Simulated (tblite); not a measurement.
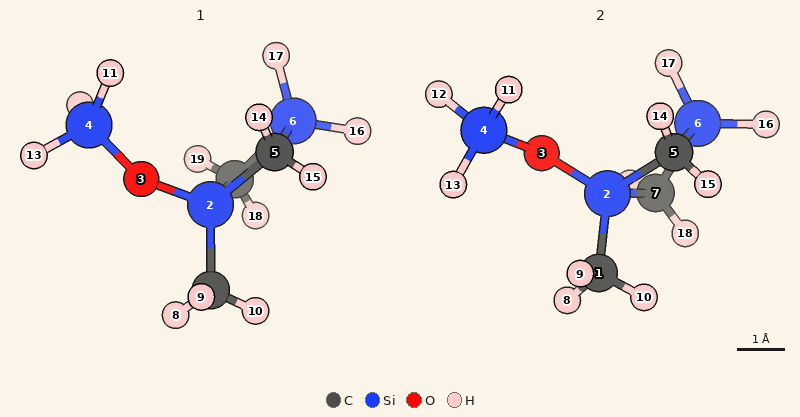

Two geometries of C$_{3}$H$_{12}$OSi$_{3}$, drawn at one scale. One is the start of a relaxation, the other its converged end. A ball-and-stick model, seen at a tilt.

Theory: tblite 0.8.0, GFN2-xTB geometry optimisation, gas phase. 

Question: Which geometry has the lower energy?

Answer: Structure 1 is the relaxed one. The atom that moves furthest after the best rigid fit is H12 (1.23 Å). Largest moves by element: H 1.23 Å, O 0.93 Å, C 0.55 Å, Si 0.38 Å. Near-neighbour distances that change, for instance: C1–Si2 1.831 → 1.893 Å, Si2–O3 1.665 → 1.633 Å, Si4–H11 1.492 → 1.463 Å, Si2–C7 1.891 → 1.918 Å. Among the angles between lasting bonds that change: Si2–O3–Si4 140.8° → 150.5°, C1–Si2–O3 114.7° → 106.1°, C1–Si2–C5 110.6° → 119.1°. Among other motions, torsion angles change about Si2–O3 by about 135°, O3–Si4 by about 130°. After 154 geometry steps the energy has fallen by 40.7 kJ/mol.

Cost: the GFN2-xTB geometry optimisation behind this (19 atoms in its input) took 5 s of wall time on one thread of Intel Xeon at 2.5 GHz, with a peak memory of 0.18 GiB. The host was shared, so the time is rough.
